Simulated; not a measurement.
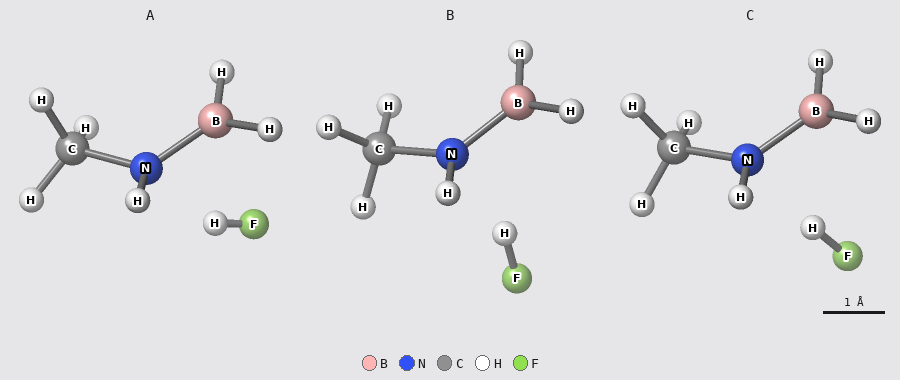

3 geometries from one relaxation of CH7BFN (started from a transition state, displaced along its imaginary mode), in shuffled order. Style: ball-and-stick. Shown at a tilt.

Computed with RKS PBE0-D4/def2-TZVP. Set-up: force threshold 0.005 eV/Å; at most 200 steps.

> Order the frames from highest to lowest energy.

A, C, B. They are steps 0, 4, 14, at +63.5 kcal/mol, +1.83 kcal/mol relative to the last. The F atom moves most after the best rigid fit: 1.11 Å. By element the largest moves are F 1.11 Å, H 0.66 Å, B 0.32 Å, N 0.26 Å, C 0.12 Å. Among the contacts that change: F–H 0.718 → 0.936 Å, B–H 1.207 → 1.195 Å, C–N 1.448 → 1.454 Å. Bond angles that change, for instance: B–N–C 122.5° → 126.4°, H–B–H 119.9° → 122.9°. Among other motions, groups turn about C–N by about 20°. After 12 accepted moves (14 points after the start) the energy has fallen by 63.5 kcal/mol. Largest force component: 23 eV/Å at the start, 0.0036 eV/Å at the end. The line search rejected the trial steps at points 9, 12 of the run, counted from 0. Cost: 54 s on 4 threads of Intel Xeon @ 2.50GHz (shared host).
